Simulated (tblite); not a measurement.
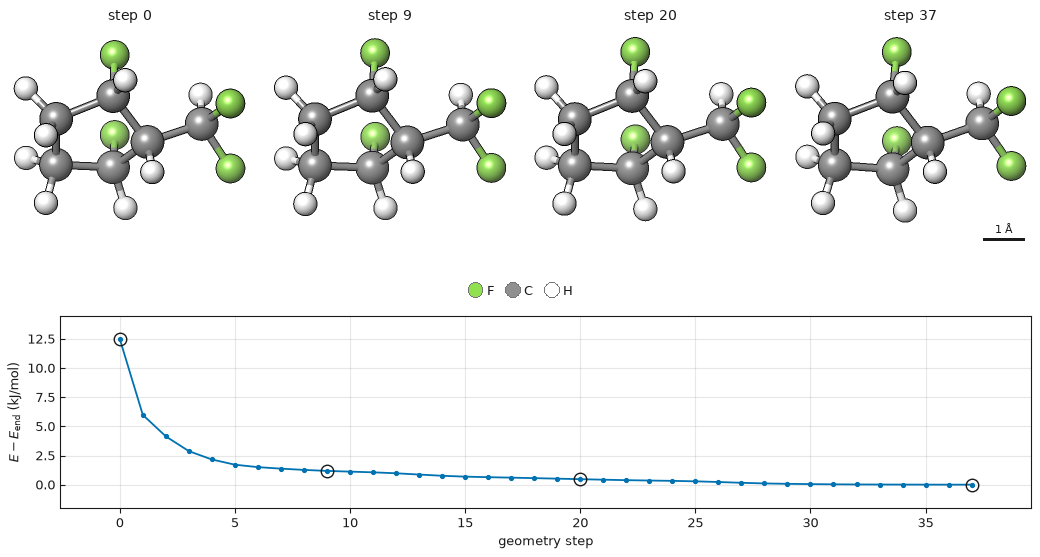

Frames of a relaxation of C$_{6}$H$_{8}$F$_{4}$, marked on the history of the run. A ball-and-stick model, seen from a free direction.

Level of theory: GFN2-xTB geometry optimisation, gas phase in tblite 0.8.0. 

Q: What happens along the run?

A: The atom that moves furthest after the best rigid fit is an F atom (0.17 Å). By element the largest moves are F 0.17 Å, H 0.10 Å, C 0.06 Å. Near-neighbour distances that change, for instance: C–C 1.500 → 1.534 Å, C–F 1.354 → 1.377 Å, C–F 1.377 → 1.355 Å, C–H 1.101 → 1.088 Å. Among the angles between lasting bonds that change: F–C–H 108.6° → 105.6°, C–C–H 112.2° → 109.1°, F–C–H 108.1° → 105.5°. Over 37 geometry steps the energy falls by 12.5 kJ/mol. Cost: 0.18 s on 1 thread of Intel(R) Xeon(R) 6975P-C (shared host). From step 0 to 9: an F atom moves most (0.06 Å), energy −11.3 kJ/mol. From step 9 to 20: F atoms move most (0.07 Å), energy −0.71 kJ/mol. From step 20 to 37: an H atom moves most (0.07 Å), energy −0.47 kJ/mol.
